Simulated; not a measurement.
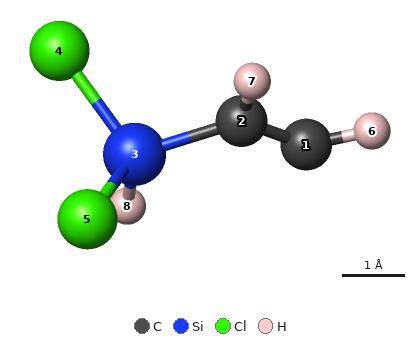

Fig. 1: The structure as given in the input (ball-and-stick view, seen at a tilt; atoms are numbered from 1 in the order of the input).

**C$_{2}$H$_{3}$Cl$_{2}$Si: frequency calculation**

- system: C$_{2}$H$_{3}$Cl$_{2}$Si, multiplicity 2, SMILES [CH]=C[SiH](Cl)Cl
- method: HF/STO-3G, UHF

The geometry was optimised with HF/STO-3G. Figures and captions count atoms from 1; the log counts them from 0 in places.

## Input file
```yaml
crystal:
  periodic: [false, false, false]
  atoms:
    - {symbol: C, position_ang: [-0.485356, 1.637879, 0.649133]}
    - {symbol: C, position_ang: [-0.193170, 0.314238, 0.693358]}
    - {symbol: Si, position_ang: [0.303493, -0.630115, -0.807781]}
    - {symbol: Cl, position_ang: [-1.033728, -2.195949, -1.132649]}
    - {symbol: Cl, position_ang: [2.194401, -1.461489, -0.527013]}
    - {symbol: H, position_ang: [-0.788897, 2.334835, 1.422649]}
    - {symbol: H, position_ang: [-0.250142, -0.217741, 1.638202]}
    - {symbol: H, position_ang: [0.345600, 0.161242, -1.991799]}
basis:
  gaussian:
    orbitals: STO-3G
magnetization:
  spin_polarized: true
  initial_magnetization: 1
hamiltonian:
  xc: hf
phonons:
  temperatures: {t_min: 298.15, t_max: 298.15, t_step: 1}
```

Launched with:
```bash
dft run input.yaml --threads 1 --pin off --max-ram 3480MiB --events-out events.jsonl --progress --plain --runs-dir runs
```

## The program's output
```
Functional definition: HF
  name "HF"
  exchange = exact_x
  correlation = 0
526 factors; integrals over basis functions are off by at most 1.0e-5 eV
mean field evaluation 1: about -34591.6647 eV, gradient 1.6e1 eV
mean field evaluation 2: about -34591.7153 eV, gradient 1.6e1 eV
mean field evaluation 4: about -34594.5183 eV, gradient 2.3e0 eV
mean field evaluation 8: about -34594.3843 eV, gradient 9.2e-1 eV
mean field evaluation 16: about -34595.0946 eV, gradient 7.9e-6 eV
mean field -34595.09457424 eV, -1271.3462762059 hartree, gradient 7.8e-6 eV, S^2 1.210998; 0 other end points of the search recorded, 0 dependent functions left out
the calculation of the forces begins
reference -34595.09457424 eV, -1271.3462762059 hartree; 32, 31 occupied and 8, 9 virtual orbitals, 526 factors
these checks for a lower state are left out or cut short: stability, starts, cluster_reference, orbital_swaps, neighbouring_geometries, increment
526 factors; integrals over basis functions are off by at most 1.0e-5 eV
mean field -34595.09454358 eV, -1271.3462750794 hartree, gradient 2.0e-6 eV, S^2 1.209801; 0 other end points of the search recorded, 0 dependent functions left out
[... from here on the field's lines of each further geometry are left out, up to the last ...]
the calculation of the forces begins
reference -34595.09450721 eV, -1271.3462737426 hartree; 32, 31 occupied and 8, 9 virtual orbitals, 526 factors
these checks for a lower state are left out or cut short: stability, starts, cluster_reference, orbital_swaps, neighbouring_geometries, increment
526 factors; integrals over basis functions are off by at most 1.0e-5 eV
mean field evaluation 352: about -34595.0945 eV, gradient 1.6e-6 eV
mean field -34595.09450577 eV, -1271.3462736897 hartree, gradient 2.0e-6 eV, S^2 1.210997; 0 other end points of the search recorded, 0 dependent functions left out
the calculation of the forces begins
reference -34595.09450577 eV, -1271.3462736897 hartree; 32, 31 occupied and 8, 9 virtual orbitals, 526 factors
Total energy: -34595.09457424 eV, -1271.3462762059 hartree
Atom 0 at    -0.485356     1.637879     0.649133 Å, force     0.000557     0.000013    -0.000236 eV/Å
Atom 1 at    -0.193170     0.314238     0.693358 Å, force    -0.000310     0.000963     0.000209 eV/Å
Atom 2 at     0.303493    -0.630115    -0.807781 Å, force    -0.000443     0.000360    -0.000216 eV/Å
Atom 3 at    -1.033728    -2.195949    -1.132649 Å, force    -0.000105    -0.000280    -0.000016 eV/Å
Atom 4 at     2.194401    -1.461489    -0.527013 Å, force     0.000082    -0.000015     0.000279 eV/Å
Atom 5 at    -0.788897     2.334835     1.422649 Å, force    -0.000088    -0.000789    -0.000316 eV/Å
Atom 6 at    -0.250142    -0.217741     1.638202 Å, force     0.000324    -0.000364    -0.000047 eV/Å
Atom 7 at     0.345600     0.161242    -1.991799 Å, force    -0.000017     0.000113     0.000343 eV/Å
Dipole moment:    -0.193521     0.731921     0.143989 e Å
Vibrations: 47.37 190.61 201.63 214.06 369.06 585.72 607.91 697.25 822.74 887.73 958.45 968.78 1076.47 1366.37 1538.91 2892.79 3631.50 3700.17 cm⁻¹, zero-point energy 1.286802 eV
```

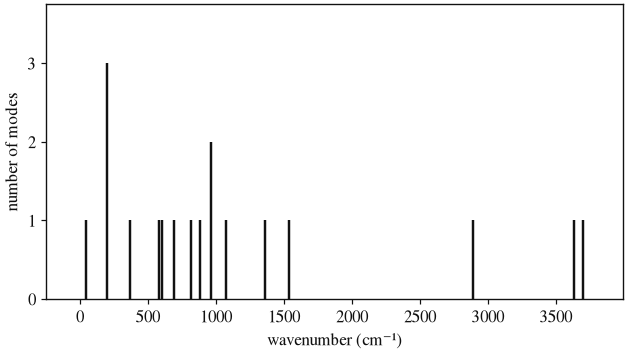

Fig. 2: Harmonic vibrational wavenumbers from the force constants; neighbouring modes closer than 17 cm⁻¹ are counted in one stick. 18 modes from 47 to 3700 cm⁻¹, none imaginary.

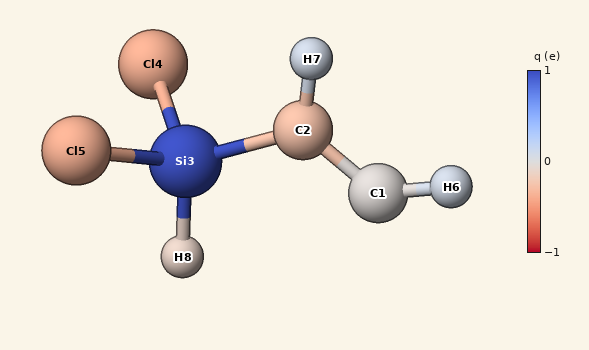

Fig. 3: Mulliken charges, as the colour of each atom (ball-and-stick view, seen at a tilt; atoms are numbered from 1 in the order of the input; Mulliken charges depend strongly on the basis). By element: C −0.26 to −0.03, Si +0.97, Cl −0.36 and H −0.11 to +0.08 e.

## Key numbers

- outcome: converged
- total energy: −1271.346276 hartree
- basis functions: 40
- largest force: 0.001 eV/Å
- ⟨S²⟩: 1.211
- zero-point energy: 0.047289 hartree
- dipole moment: 3.70 D
- wavenumbers, lowest and highest: 47 and 3700 cm⁻¹
- hardware: 1 thread of Arm Neoverse V1, 24 GiB of memory available, shared host
- wall time: 39 s
- peak memory: 0.11 GiB

## Remarks

⟨S²⟩ is 1.21 against 0.75 for a pure state: the solution is spin-contaminated.
